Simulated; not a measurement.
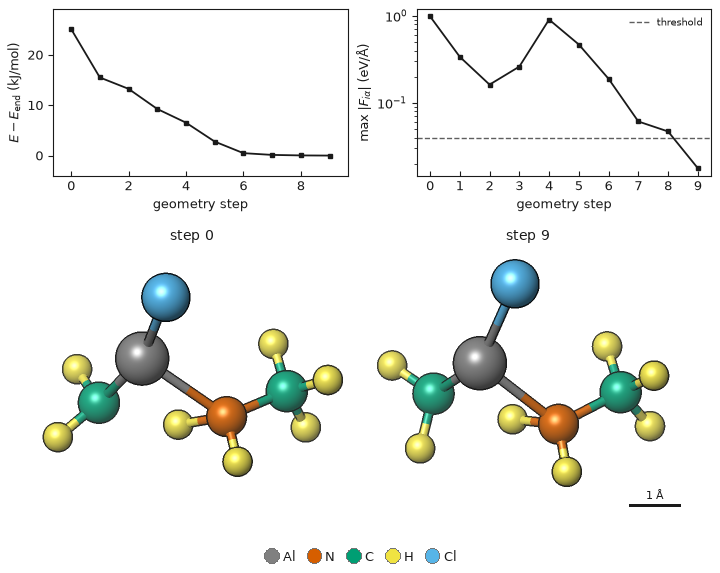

First and last geometry of a constrained relaxation of C2H7AlClN, with the history of the run. Style: ball-and-stick. Shown from a free direction.

The reaction that was planned forms N2–H5 and breaks Al1–N2, C4–H5 (atoms numbered from 1 in input order).

Method: RKS PBE0-D4/def2-SVP. Set-up: held fixed: the distance between atoms 2 (N) and 5 (H), the distance between atoms 1 (Al) and 2 (N), the distance between atoms 4 (C) and 5 (H), counting from 1; force threshold 0.04 eV/Å; at most 150 steps.

Q: Did the run converge, and what did it change?

A: It converged. After 9 geometry steps the energy has fallen by 25.1 kJ/mol. The largest force component left free by the constraints goes from 0.99 to 0.018 eV/Å. The atom that moves furthest after the best rigid fit is an H atom (0.60 Å). By element the largest moves are H 0.60 Å, Cl 0.46 Å, N 0.20 Å, C 0.19 Å, Al 0.12 Å. Among the contacts that change: Al–Cl 2.045 → 2.106 Å, Al–C 1.909 → 1.850 Å, C–H 1.090 → 1.102 Å. Bond angles that change, for instance: C–Al–Cl 165.4° → 151.1°, Al–C–H 116.1° → 124.3°, H–N–H 108.7° → 115.9°. Cost: 14 s on 8 threads of Arm Neoverse V1, with other jobs on the host.
